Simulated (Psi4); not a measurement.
## Run report: CH₂F₂O (charge −1), single-point calculation

- system: CH₂F₂O, charge −1, multiplicity 2
- method: B2PLYP/6-311+G**, UKS (Psi4 1.11)

The geometry is that of the parent species in another charge or spin state. The geometry comes from this level: PBE0-D4/def2-TZVP.

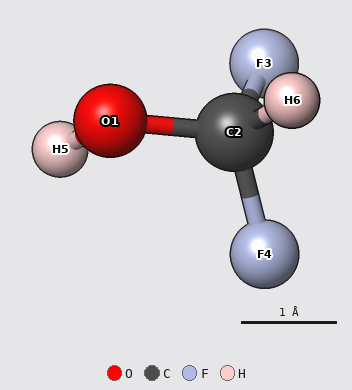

**Figure 1.** The input geometry (ball-and-stick view, seen at a tilt; atoms are numbered from 1 in the order of the input). Bond lengths as drawn: C–F 1.36 Å, C–H 1.09 Å, C–O 1.35 Å and H–O 0.97 Å.

Summary:

```csv
quantity,value
outcome,converged
total energy,−314.038784 hartree
SCF energy,−313.788369 hartree
basis functions,100
⟨S²⟩,0.750
hardware,"1 thread of Intel Xeon @ 2.50GHz (Skylake/Cascade Lake), 16 GiB of memory available, shared host"
wall time,44 s
peak memory,0.69 GiB
```

The record of the run, not the program, notes: unbound anion.

The input (job.json):
```
{
  "schema_name": "qcschema_input",
  "schema_version": 1,
  "molecule": {
    "schema_name": "qcschema_molecule",
    "schema_version": 2,
    "symbols": ["O", "C", "F", "F", "H", "H"],
    "geometry": [0.17971295, 1.86251407, -0.82864491, 0.1145174, -0.26040426, 0.57107523, 1.655967, -2.06452579, -0.39344098, -2.22930991, -1.29313959, 0.5954527, -0.33372563, 1.46056932, -2.53279992, 0.69201771, 0.17404378, 2.50105253],
    "molecular_charge": -1,
    "molecular_multiplicity": 2,
    "fix_symmetry": "c1",
    "fix_com": true,
    "fix_orientation": true
  },
  "driver": "energy",
  "model": {
    "method": "b2plyp",
    "basis": "6-311+G**"
  },
  "keywords": {
    "reference": "uks",
    "puream": true,
    "e_convergence": 1e-09,
    "d_convergence": 1e-08,
    "scf_type": "pk",
    "dft_radial_points": 99,
    "dft_spherical_points": 590,
    "num_frozen_docc": 4,
    "maxiter": 200
  }
}
```

Command:
```bash
psi4 --qcschema job.json -n 1 --memory 1600MB
```

What the program printed:
```
Psi4 1.11 release

   => Loading Basis Set <=

    Name: 6-311+G**
    Role: ORBITAL
    Keyword: BASIS

         ---------------------------------------------------------
                                   SCF
                              UKS Reference
                        1 Threads,   1525 MiB Core
         ---------------------------------------------------------

  ==> Geometry <==

    Molecular point group: c1
    Full point group: C1

    Geometry (in Bohr), charge = -1, multiplicity = 2:

       Center              X                  Y                   Z               Mass
    ------------   -----------------  -----------------  -----------------  -----------------
         O            0.179712950000     1.862514070000    -0.828644910000    15.994914619570
         C            0.114517400000    -0.260404260000     0.571075230000    12.000000000000
         F            1.655967000000    -2.064525790000    -0.393440980000    18.998403162730
         F           -2.229309910000    -1.293139590000     0.595452700000    18.998403162730
         H           -0.333725630000     1.460569320000    -2.532799920000     1.007825032230
         H            0.692017710000     0.174043780000     2.501052530000     1.007825032230

  Running in c1 symmetry.

  Rotational constants: A =      0.33642  B =      0.30401  C =      0.17930 [cm^-1]
  Rotational constants: A =  10085.68746  B =   9114.13023  C =   5375.23246 [MHz]
  Nuclear repulsion =  134.988354512908330

  Charge       = -1
  Multiplicity = 2
  Electrons    = 35
  Nalpha       = 18
  Nbeta        = 17

  ==> Algorithm <==

  SCF Algorithm Type is PK.
  DIIS enabled.
  MOM disabled.
  Fractional occupation disabled.
  Guess Type is SAD.
  Energy threshold   = 1.00e-09
  Density threshold  = 1.00e-08
  Integral threshold = 1.00e-12

  ==> Primary Basis <==

  Basis Set: 6-311+G**
    Blend: 6-311+G**
    Number of shells: 48
    Number of basis functions: 100
    Number of Cartesian functions: 104
    Spherical Harmonics?: true
    Max angular momentum: 2

  ==> DFT Potential <==

   => LibXC <=

    Version 7.1.2

   => Composite Functional: B2PLYP <=

    B2PLYP Double Hybrid Exchange-Correlation Functional

    Deriv               =              1
    GGA                 =           TRUE
    Meta                =          FALSE

    Exchange Hybrid     =           TRUE
    MP2 Hybrid          =           TRUE

   => Exchange Functionals <=

    0.4700     XC_GGA_X_B88

   => Exact (HF) Exchange <=

    0.5300               HF

   => Correlation Functionals <=

    0.7300     XC_GGA_C_LYP

   => MP2 Correlation <=

    0.2700       MP2

   => LibXC Density Thresholds  <==

    XC_GGA_C_LYP:  1.00E-14
    XC_GGA_X_B88:  1.00E-15

   => Molecular Quadrature <=

    Radial Scheme          =       TREUTLER
    Pruning Scheme         =           NONE
    Nuclear Scheme         =       TREUTLER

    Blocking Scheme        =         OCTREE
    BS radius alpha        =              1
    Pruning alpha          =              1
    Radial Points          =             99
    Spherical Points       =            590
    Total Points           =         338484
    Total Blocks           =           2490
    Max Points             =            256
    Max Functions          =            100
    Weights Tolerance      =       1.00E-15

  ==> Integral Setup <==

  Using in-core PK algorithm.
   Calculation information:
      Number of atoms:                   6
      Number of AO shells:              48
      Number of primitives:             88
      Number of atomic orbitals:       104
      Number of basis functions:       100

      Integral cutoff                 1.00e-12
      Number of threads:                 1

  Performing in-core PK
  Using 25507550 doubles for integral storage.
  We computed 655634 shell quartets total.
  Whereas there are 692076 unique shell quartets.

  ==> DiskJK: Disk-Based J/K Matrices <==

    J tasked:                  Yes
    K tasked:                  Yes
    wK tasked:                  No
    Memory [MiB]:              762
    Schwarz Cutoff:          1E-12

  Cached 33.3% of DFT collocation blocks in 0.268 [GiB].

  Minimum eigenvalue in the overlap matrix is 1.9911855338E-03.
  Reciprocal condition number of the overlap matrix is 2.5264919668E-04.
    Using symmetric orthogonalization.

  ==> Pre-Iterations <==

  SCF Guess: Superposition of Atomic Densities via on-the-fly atomic UHF (no occupation information).

   -------------------------
    Irrep   Nso     Nmo
   -------------------------
     A        100     100
   -------------------------
    Total     100     100
   -------------------------

  ==> Iterations <==

                        Total Energy        Delta E     RMS |[F,P]|

   @UKS iter SAD:  -313.37259293314912   -3.13373e+02   0.00000e+00
   @UKS iter   1:  -313.60784385864423   -2.35251e-01   6.75093e-03 ADIIS/DIIS
   @UKS iter   2:  -313.58823129986763    1.96126e-02   7.66187e-03 ADIIS/DIIS
   @UKS iter   3:  -313.78450204979885   -1.96271e-01   6.30244e-04 ADIIS/DIIS
   @UKS iter   4:  -313.78655665418518   -2.05460e-03   3.90259e-04 ADIIS/DIIS
   @UKS iter   5:  -313.78744586274138   -8.89209e-04   8.67955e-05 DIIS
   @UKS iter   6:  -313.78768674107704   -2.40878e-04   4.95604e-05 DIIS
   @UKS iter   7:  -313.78782686329384   -1.40122e-04   2.62715e-05 DIIS
   @UKS iter   8:  -313.78795544462383   -1.28581e-04   2.11556e-05 DIIS
   @UKS iter   9:  -313.78809005906993   -1.34614e-04   1.95946e-05 DIIS
   @UKS iter  10:  -313.78822092789244   -1.30869e-04   1.71204e-05 DIIS
   @UKS iter  11:  -313.78835375894528   -1.32831e-04   7.49016e-06 DIIS
   @UKS iter  12:  -313.78836863662281   -1.48777e-05   4.18908e-06 DIIS
   @UKS iter  13:  -313.78836875919376   -1.22571e-07   3.06233e-06 DIIS
   @UKS iter  14:  -313.78836897120595   -2.12012e-07   3.65710e-07 DIIS
   @UKS iter  15:  -313.78836897626752   -5.06157e-09   3.35140e-07 DIIS
   @UKS iter  16:  -313.78836897914908   -2.88156e-09   8.35246e-08 DIIS
   @UKS iter  17:  -313.78836897924356   -9.44738e-11   3.79124e-08 DIIS
   @UKS iter  18:  -313.78836897927380   -3.02407e-11   1.01623e-08 DIIS
   @UKS iter  19:  -313.78836897927471   -9.09495e-13   3.79210e-09 DIIS
  Energy and wave function converged.

  ==> Post-Iterations <==

   Electrons on quadrature grid:
      Nalpha   =   18.0000000709 ; deviation = 7.090e-08
      Nbeta    =   16.9999998256 ; deviation = -1.744e-07
      Ntotal   =   34.9999998965 ; deviation = -1.035e-07

   @Spin Contamination Metric:   2.940814461E-04
   @S^2 Expected:                7.500000000E-01
   @S^2 Observed:                7.502940814E-01
   @S   Expected:                5.000000000E-01
   @S   Observed:                5.000000000E-01

    Orbital Energies [Eh]
    ---------------------

    Alpha Occupied:

       1A    -25.212543     2A    -25.212526     3A    -19.589759
       4A    -10.671615     5A     -1.285829     6A     -1.215316
       7A     -1.050706     8A     -0.650068     9A     -0.527410
      10A     -0.497516    11A     -0.490356    12A     -0.400041
      13A     -0.378413    14A     -0.345553    15A     -0.309720
      16A     -0.306390    17A     -0.253585    18A      0.092557

    Alpha Virtual:

      19A      0.158841    20A      0.186599    21A      0.187336
      22A      0.307127    23A      0.333314    24A      0.360149
      25A      0.364787    26A      0.379964    27A      0.400344
      28A      0.426074    29A      0.429434    30A      0.449937
      31A      0.464205    32A      0.478773    33A      0.483672
      34A      0.492717    35A      0.508946    36A      0.555495
      37A      0.592778    38A      0.594288    39A      0.738015
      40A      0.742865    41A      0.823102    42A      0.833029
      43A      0.884300    44A      1.142939    45A      1.225039
      46A      1.256480    47A      1.257606    48A      1.431164
      49A      1.435700    50A      1.526747    51A      1.616612
      52A      1.630307    53A      1.645271    54A      1.693437
      55A      1.695599    56A      1.720237    57A      1.791189
      58A      1.828900    59A      1.901206    60A      2.032819
      61A      2.046683    62A      2.079516    63A      2.133562
      64A      2.215192    65A      2.278123    66A      2.394066
      67A      2.648921    68A      2.869736    69A      2.954339
      70A      3.124432    71A      3.203434    72A      3.411066
      73A      3.456854    74A      3.473011    75A      3.753454
      76A      4.073793    77A      4.089396    78A      4.098623
      79A      4.111842    80A      4.174824    81A      4.197441
      82A      4.246674    83A      4.381038    84A      4.466529
      85A      4.520214    86A      5.036025    87A      5.226540
      88A      5.401122    89A      5.745998    90A      6.054431
      91A      6.696115    92A      6.700628    93A      6.760734
      94A      6.762209    95A      7.007686    96A      7.111071
      97A     24.241386    98A     50.745975    99A     67.705223
     100A     67.744301

    Beta Occupied:

       1A    -25.212026     2A    -25.212009     3A    -19.587560
       4A    -10.670918     5A     -1.284833     6A     -1.214340
       7A     -1.046337     8A     -0.646205     9A     -0.525435
      10A     -0.496689    11A     -0.486509    12A     -0.399136
      13A     -0.376534    14A     -0.345147    15A     -0.307697
      16A     -0.303788    17A     -0.251742

    Beta Virtual:

      18A      0.169234    19A      0.192891    20A      0.198985
      21A      0.203017    22A      0.325770    23A      0.340866
      24A      0.366410    25A      0.370010    26A      0.383619
      27A      0.399794    28A      0.431234    29A      0.431522
      30A      0.450352    31A      0.464111    32A      0.482746
      33A      0.483042    34A      0.493145    35A      0.506737
      36A      0.557865    37A      0.591566    38A      0.594574
      39A      0.740040    40A      0.749647    41A      0.822579
      42A      0.833918    43A      0.886054    44A      1.143330
      45A      1.229050    46A      1.257923    47A      1.259842
      48A      1.432632    49A      1.436885    50A      1.526921
      51A      1.616951    52A      1.631026    53A      1.645915
      54A      1.693580    55A      1.696055    56A      1.721448
      57A      1.792426    58A      1.830100    59A      1.902985
      60A      2.032592    61A      2.047160    62A      2.079518
      63A      2.134450    64A      2.215239    65A      2.280247
      66A      2.398438    67A      2.650666    68A      2.871625
      69A      2.954515    70A      3.124962    71A      3.204448
      72A      3.412988    73A      3.458237    74A      3.475066
      75A      3.755447    76A      4.075735    77A      4.090671
      78A      4.099213    79A      4.112463    80A      4.176292
      81A      4.197834    82A      4.248360    83A      4.381933
      84A      4.467632    85A      4.520788    86A      5.036648
      87A      5.227071    88A      5.402247    89A      5.747361
      90A      6.056988    91A      6.696485    92A      6.701552
      93A      6.761563    94A      6.762444    95A      7.007989
      96A      7.111402    97A     24.241964    98A     50.748198
      99A     67.705705   100A     67.744784

    Final Occupation by Irrep:
              A
    DOCC [    17 ]
    SOCC [     1 ]
    NA   [    18 ]
    NB   [    17 ]

  @UKS Final Energy:  -313.78836897927471

   => Energetics <=

    Nuclear Repulsion Energy =            134.9883545129083302
    One-Electron Energy =                -708.5422665453288573
    Two-Electron Energy =                 276.9314377485829368
    DFT Exchange-Correlation Energy =     -17.1658946954371423
    Empirical Dispersion Energy =           0.0000000000000000
    VV10 Nonlocal Energy =                  0.0000000000000000
    Total Energy =                       -313.7883689792747077

  UHF NO Occupations:
  HONO-2 :   16  A 1.9999738
  HONO-1 :   17  A 1.9999256
  HONO-0 :   18  A 1.0000000
  LUNO+0 :   19  A 0.0000744
  LUNO+1 :   20  A 0.0000262
  LUNO+2 :   21  A 0.0000190
  LUNO+3 :   22  A 0.0000161

Computation Completed

Properties will be evaluated at   0.000000,   0.000000,   0.000000 [a0]

Properties computed using the SCF density matrix

 Multipole Moments:

 ------------------------------------------------------------------------------------
     Multipole            Electronic (a.u.)      Nuclear  (a.u.)        Total (a.u.)
 ------------------------------------------------------------------------------------

 L = 1.  Multiply by 2.5417464519 to convert [e a0] to [Debye]
 Dipole X            :          2.7255774           -2.6769861            0.0485913
 Dipole Y            :         14.3688609          -15.2466883           -0.8778274
 Dipole Z            :          2.3738255           -1.4163498            0.9574757
 Magnitude           :                                                    1.2998853

 ------------------------------------------------------------------------------------

	total time  =         43 seconds =       0.72 minutes

   => Loading Basis Set <=

    Name: (6-311+G** AUX)
    Role: RIFIT
    Keyword: DF_BASIS_MP2

	 --------------------------------------------------------
	                          DF-MP2
	      2nd-Order Density-Fitted Moller-Plesset Theory
	              UMP2 Wavefunction,   1 Threads

	 --------------------------------------------------------

	 --------------------------------------------------------
	                 NBF =   100, NAUX =   484
	 --------------------------------------------------------
	   CLASS    FOCC     OCC    AOCC    AVIR     VIR    FVIR
	   ALPHA       4      18      14      82      82       0
	    BETA       4      17      13      83      83       0
	 --------------------------------------------------------

	-----------------------------------------------------------
	 ==================> DF-MP2 Energies <====================
	-----------------------------------------------------------
	 Reference Energy          =    -313.7883689792747077 [Eh]
	 Singles Energy            =      -0.0000000000000000 [Eh]
	 Same-Spin Energy          =      -0.2547119671589486 [Eh]
	 Opposite-Spin Energy      =      -0.6727502558044219 [Eh]
	 Correlation Energy        =      -0.9274622229633706 [Eh]
	 Total Energy              =    -314.7158312022380642 [Eh]
	-----------------------------------------------------------
	 ================> DF-SCS-MP2 Energies <==================
	-----------------------------------------------------------
	 SCS Same-Spin Scale       =       0.3333333333333333 [-]
	 SCS Opposite-Spin Scale   =       1.2000000000000000 [-]
	 SCS Same-Spin Energy      =      -0.0849039890529829 [Eh]
	 SCS Opposite-Spin Energy  =      -0.8073003069653063 [Eh]
	 SCS Correlation Energy    =      -0.8922042960182892 [Eh]
	 SCS Total Energy          =    -314.6805732752929998 [Eh]
	-----------------------------------------------------------

    B2PLYP Energy Summary
    ---------------------
    DFT Reference Energy                  =  -313.7883689792747077
    Scaled MP2 Correlation                =    -0.2504148002001101
    @Final double-hybrid DFT total energy =  -314.0387837794748407

	total time  =          0 seconds =       0.00 minutes

    Psi4 run time: 0:00:42.90
```

File result.json:
```
{
 "driver": "energy",
 "model": {
  "method": "b2plyp",
  "basis": "6-311+G**"
 },
 "success": true,
 "return_result": -314.03878377947484,
 "properties": {
  "calcinfo_nbasis": 100,
  "calcinfo_nmo": 100,
  "calcinfo_nalpha": 18,
  "calcinfo_nbeta": 17,
  "calcinfo_natom": 6,
  "nuclear_repulsion_energy": 134.98835451290833,
  "return_energy": -314.03878377947484,
  "scf_one_electron_energy": -708.5422665453289,
  "scf_two_electron_energy": 276.93143774858294,
  "scf_xc_energy": -17.165894695437142,
  "scf_dipole_moment": [0.04859130964363878, -0.8778273739244842, 0.9574757358531594],
  "scf_total_energy": -313.7883689792747,
  "scf_iterations": 19
 }
}
```
